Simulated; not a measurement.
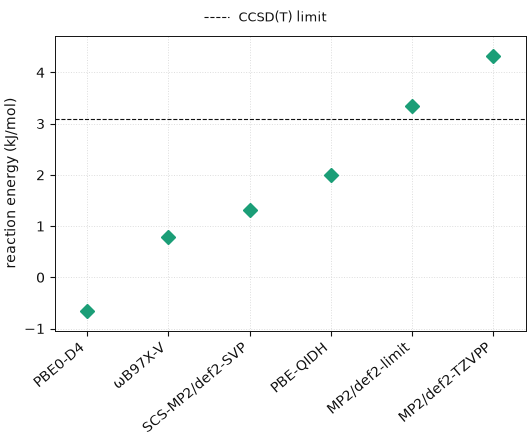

Electronic reaction energy of CH₆GeOSi ([CH3][GeH]1[O][SiH2]1) + Si₃H₈ ([SiH3][SiH2][SiH3]) → CH₁₀Si₃ (C[SiH]([SiH3])[SiH3]) + GeSiH₄O ([O]1[SiH2][GeH2]1) (SMILES in brackets) at several levels (functionals in def2-TZVPP unless a basis is named), isolated molecules at PBE0-D4 triple-zeta geometries, minima by their frequencies, no zero-point or thermal terms. The line is frozen-core CCSD(T) at the basis limit (MP2 extrapolated from triple and quadruple zeta, plus CCSD(T) less MP2 in a smaller set). PBE-QIDH holds a correlation term that converges slowly with the basis, so part of the distance to the limit is basis error. No dispersion term is added to PBE-QIDH. The distance of SCS-MP2/def2-SVP and MP2/def2-TZVPP to the limit includes basis error.

What range do the values span, the line included?

Answer. From −0.6 kJ/mol (PBE0-D4) to 4.3 kJ/mol (MP2/def2-TZVPP).

Give the values.

Answer.
```
           level  kJ/mol  less CCSD(T) limit
         PBE0-D4    −0.6                −3.7
         ωB97X-V     0.8                −2.3
SCS-MP2/def2-SVP     1.3                −1.8
        PBE-QIDH     2.0                −1.1
  MP2/def2-limit     3.3                 0.2
  MP2/def2-TZVPP     4.3                 1.2
   CCSD(T) limit     3.1                 0.0
```

Caveats: no scalar relativity up to krypton; outer-core shells are correlated without core-valence functions, which makes the correlated values less sure.
